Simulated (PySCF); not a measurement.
C7H13FSSi

Input file:

```
{"job": {"kind": "nmr", "xc": "PBE0", "basis": "pcSseg-1"}, "charge": 0, "multiplicity": 1}
C      2.895203    -0.700828    -0.912783
C      2.252331     0.149991    -0.136419
C      1.088245     0.982270    -0.573416
C     -0.128467     0.788053     0.343888
F      0.235739     1.273793     1.607365
C     -1.295203     1.644081    -0.135210
S     -2.855775     1.263932     0.748722
Si    -2.106688    -0.519892     1.666432
C     -0.550956    -0.663070     0.567226
C     -0.821773    -1.419542    -0.728151
H      3.733172    -1.273840    -0.555725
H      2.620933    -0.852388    -1.944621
H      2.550635     0.291555     0.893563
H      1.366911     2.039445    -0.522855
H      0.811819     0.749829    -1.601601
H     -1.474069     1.490317    -1.197947
H     -1.082039     2.697699     0.041986
H     -3.046735    -1.605206     1.430737
H     -1.785330    -0.293036     3.068082
H      0.265085    -1.159833     1.097256
H     -1.157594    -2.428250    -0.498337
H     -1.598309    -0.931562    -1.313297
H      0.078114    -1.496534    -1.334817
```

Launched as:

```sh
OMP_NUM_THREADS=1 python probes_run.py task.json out
```

Geometry: GFN2-xTB.

Theory: PBE0/pcSseg-1, SCF density, gas phase, non-relativistic in PySCF 2.14.0.

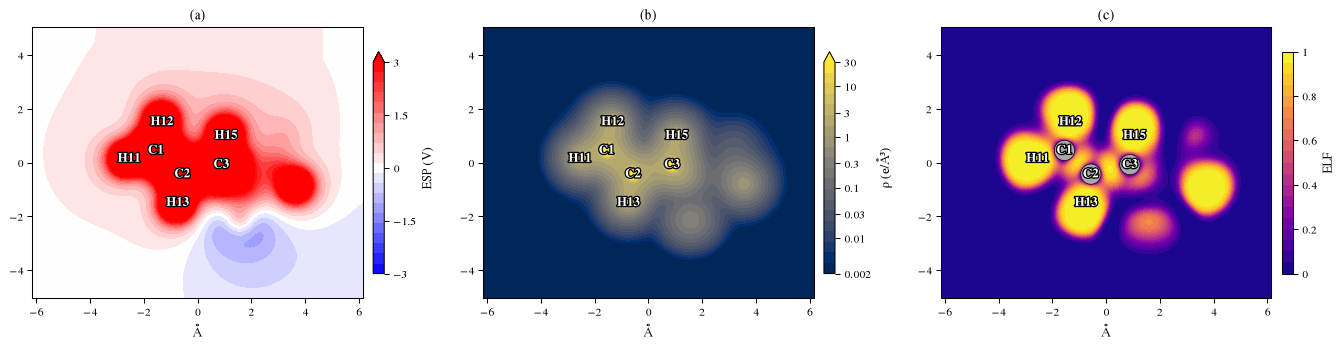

Figure 1. (a) molecular electrostatic potential; (b) total electron density; (c) ELF on the plane of atoms C2, C1 and H12. Grey discs cover the atomic cores in the ELF map.

Q: Interpret the plot.

A: The section cuts through C and H sites. C–C (1.32 Å): ρ at the midpoint is about 2.3 e/Å³; the ELF peaks at about 0.90 between the atoms: a multiple bond. C–H (1.08 Å): the density is about 2 e/Å³ at the midpoint; the ELF climbs to about 1 towards the hydrogen, as it does in any bond to H: an ordinary covalent bond to hydrogen. C–C (1.50 Å): ρ at the midpoint is about 1.7 e/Å³; the ELF peaks at about 0.95 between the atoms: a shared electron pair. In this plane, outside the dense part of the molecule, the potential is most negative (−1.1 V) near F5, which lies off the plane.

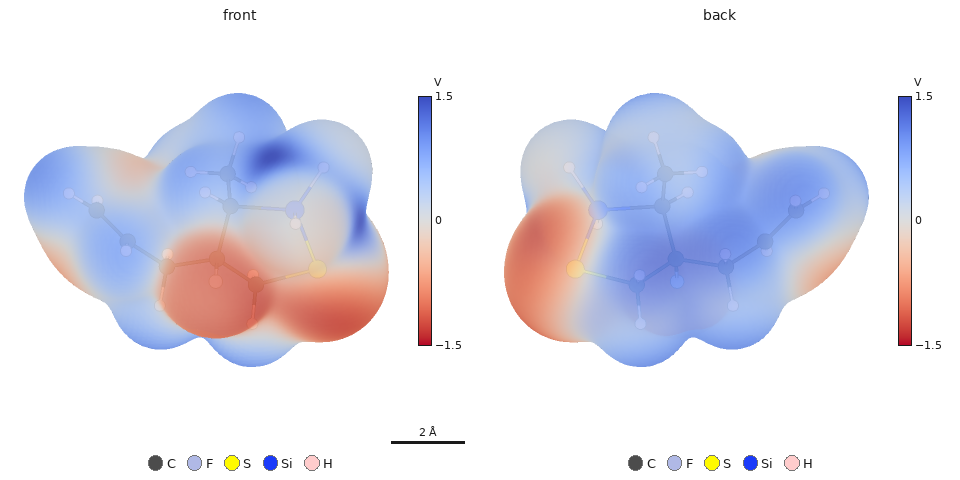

Figure 2. The electrostatic potential painted on the density surface at 0.002 e/bohr³, seen from the front and from behind; the colour scale runs from red (negative) to blue (positive).

Q: Describe the electrostatic potential map.

A: The most negative region (about −1.2 V) lies over S7, the most positive (about +1.3 V) over Si8.

Q: How polar is the molecule by this calculation?

A: Its dipole moment is 2.80 D.

Timing: the PBE0/pcSseg-1 NMR shielding run behind this (23 atoms in its input) took 3.4 min of wall time on one thread of Intel Xeon at 2.5 GHz, with a peak memory of 1.2 GiB. The host was shared with other jobs.
